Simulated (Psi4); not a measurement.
# UPBE0/cc-pVQZ (density fitting, sweep point 3) run of C3H2N (SMILES C#CC=[N])

Aim: the energy change on altering one bond length of C3H2N at UPBE0/cc-pVQZ (density fitting, sweep point 3), from 2 runs. 

The results are computed with Psi4 1.11.

## 1. The structure to begin with

C3H2N: 6 atoms, total charge 0, spin state doublet. SMILES: `C#CC=[N]`. Geometry: relaxed at GFN2-xTB.

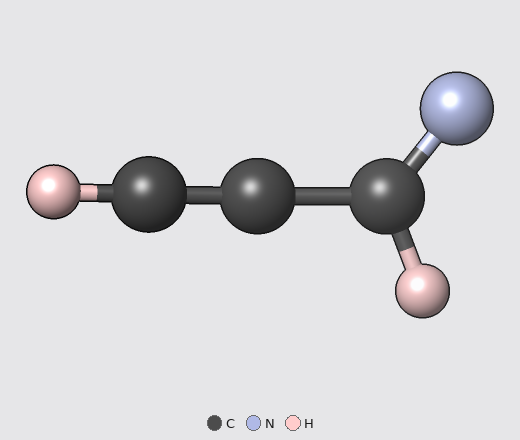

Viewed from a chosen angle; carbon dark grey, nitrogen light blue, hydrogen pink.

## 2. A single-point energy at UPBE0/cc-pVQZ (density fitting, sweep point 3)

The input, job.in:

```
memory 1600 MB

molecule {
  0 2
  C      1.037570    -0.555660    -0.979260
  C      0.219620    -0.118800    -0.217820
  C     -0.744390     0.382350     0.702250
  N     -1.463420    -0.243910     1.472710
  H      1.746480    -0.949390    -1.646080
  H     -0.795850     1.485420     0.668190
  symmetry c1
}

set {
  basis cc-pVQZ
  reference uks
  puream true
  scf_type df
  dft_radial_points 99
  dft_spherical_points 590
  maxiter 150
}

energy("pbe0")
```

Launch:

```sh
$ psi4 job.in job.out -n 1
```

job.out:

```text
[...]
  Running in c1 symmetry.
[...]
  Nuclear repulsion =   83.731757509913436
[...]
  Multiplicity = 2
[...]
  Nalpha       = 14
  Nbeta        = 13
[...]
    Number of basis functions: 280
[...]
   @DF-UKS iter   1:  -169.76595144591678   -5.95082e-01   2.37957e-03 DIIS/ADIIS
[...]
   @DF-UKS iter  11:  -169.98293716795735   -5.79526e-07   4.88916e-07 DIIS
[...]
   @S^2 Observed:                7.655566985E-01
[...]
    Orbital Energies [Eh]
    ---------------------
    Alpha Occupied:
       1A    -14.430175     2A    -10.297794     3A    -10.261633
       4A    -10.253599     5A     -0.979196     6A     -0.813081
       7A     -0.688667     8A     -0.574316     9A     -0.539825
      10A     -0.424524    11A     -0.414738    12A     -0.325440
      13A     -0.317387    14A     -0.304720
    Alpha Virtual:
      15A     -0.060033    16A      0.011611    17A      0.049838
      18A      0.064203    19A      0.092797    20A      0.117672
      21A      0.135658    22A      0.200991    23A      0.210118
      24A      0.216288    25A      0.244776    26A      0.245255
[...]
  @DF-UKS Final Energy:  -169.98293716795735
   => Energetics <=
    Nuclear Repulsion Energy =             83.7317575099134359
    One-Electron Energy =                -393.8265862417130165
    Two-Electron Energy =                 158.0285930575812188
    DFT Exchange-Correlation Energy =     -17.9167014937389872
    Empirical Dispersion Energy =           0.0000000000000000
    VV10 Nonlocal Energy =                  0.0000000000000000
    Total Energy =                       -169.9829371679573455
[...]
 Multipole Moments:
 ------------------------------------------------------------------------------------
     Multipole            Electronic (a.u.)      Nuclear  (a.u.)        Total (a.u.)
 ------------------------------------------------------------------------------------
 L = 1.  Multiply by 2.5417464519 to convert [e a0] to [Debye]
 Dipole X            :         -0.7302062            1.3769782            0.6467720
 Dipole Y            :         -0.3224260            0.7328428            0.4104168
 Dipole Z            :          0.7400664           -1.4140138           -0.6739474
 Magnitude           :                                                    1.0202750
[...]
```

It took 89 s on 1 thread of Intel Xeon Platinum 8488C (Sapphire Rapids), shared host; peak memory 1.2 GiB.

## 3. The distorted shape

The input, calc.dat:

```
memory 1600 mb

molecule {
  0 2
  C      1.181392    -0.430394    -1.133370
  C      0.363442     0.006466    -0.371930
  C     -0.600568     0.507616     0.548140
  N     -1.463420    -0.243910     1.472710
  H      1.890302    -0.824124    -1.800190
  H     -0.652028     1.610686     0.514080
  units angstrom
  symmetry c1
}

set {
  basis cc-pVQZ
  reference uks
  puream true
  scf_type df
  dft_radial_points 99
  dft_spherical_points 590
  maxiter 150
}

E, wfn = energy('pbe0', return_wfn=True)
```

Launch:

```sh
$ psi4 -n 1 calc.dat calc.out
```

calc.out:

```text
[...]
  Running in c1 symmetry.
[...]
  Nuclear repulsion =   79.372093520894921
[...]
  Multiplicity = 2
[...]
  Nalpha       = 14
  Nbeta        = 13
[...]
    Number of basis functions: 280
[...]
   @DF-UKS iter   1:  -169.72541626652765   -8.41746e-01   2.34070e-03 ADIIS/DIIS
[...]
   @DF-UKS iter  14:  -169.94401420458172   -2.04446e-07   6.90827e-07 DIIS
[...]
   @S^2 Observed:                9.220471080E-01
[...]
    Orbital Energies [Eh]
    ---------------------
    Alpha Occupied:
       1A    -14.466381     2A    -10.322196     3A    -10.264652
       4A    -10.255903     5A     -0.899018     6A     -0.812226
       7A     -0.696717     8A     -0.572620     9A     -0.515453
      10A     -0.422425    11A     -0.382499    12A     -0.328474
      13A     -0.322669    14A     -0.313365
    Alpha Virtual:
      15A     -0.096742    16A      0.005431    17A      0.048139
      18A      0.063109    19A      0.081897    20A      0.118278
      21A      0.131776    22A      0.205942    23A      0.210068
      24A      0.212696    25A      0.228922    26A      0.251174
[...]
  @DF-UKS Final Energy:  -169.94401420458172
   => Energetics <=
    Nuclear Repulsion Energy =             79.3720935208949214
    One-Electron Energy =                -385.2273177802654800
    Two-Electron Energy =                 153.7196343868227757
    DFT Exchange-Correlation Energy =     -17.8084243320339226
    Empirical Dispersion Energy =           0.0000000000000000
    VV10 Nonlocal Energy =                  0.0000000000000000
    Total Energy =                       -169.9440142045817197
[...]
 Multipole Moments:
 ------------------------------------------------------------------------------------
     Multipole            Electronic (a.u.)      Nuclear  (a.u.)        Total (a.u.)
 ------------------------------------------------------------------------------------
 L = 1.  Multiply by 2.5417464519 to convert [e a0] to [Debye]
 Dipole X            :         -0.7740939            1.4498733            0.6757795
 Dipole Y            :         -0.4140088            0.7963330            0.3823243
 Dipole Z            :          0.7920613           -1.4921234           -0.7000621
 Magnitude           :                                                    1.0454361
[...]
```

Run time: 1.8 min. Hardware: 1 thread of Intel Xeon Platinum 8488C (Sapphire Rapids), shared host; peak memory 1.2 GiB.

## 4. Summary of results

Level: UPBE0/cc-pVQZ (density fitting, sweep point 3).

| quantity | value |
| --- | --- |
| first shape: total energy | -169.98294 Eh |
| first shape: dipole moment | 2.59 D |
| first shape: HOMO energy (highest over α and β) | -8.29 eV |
| first shape: LUMO energy (lowest over α and β) | -2.67 eV |
| first shape: ⟨S²⟩ | 0.766 |
| distorted shape: total energy | -169.94401 Eh |
| distorted shape: dipole moment | 2.66 D |
| distorted shape: HOMO energy (highest over α and β) | -7.80 eV |
| distorted shape: LUMO energy (lowest over α and β) | -2.63 eV |
| distorted shape: ⟨S²⟩ | 0.922 |
| energy change with the C3–N4 bond stretched from 1.226 to 1.471 Å | 1.059 eV |

In words: With the C3–N4 bond stretched from 1.226 to 1.471 Å the energy rises by 1.06 eV (102 kJ/mol). The first shape isn't relaxed at this level, so the change isn't measured from a minimum. ⟨S²⟩ (distorted shape) is 0.92 where a pure doublet has 0.75: the reference is spin-contaminated.
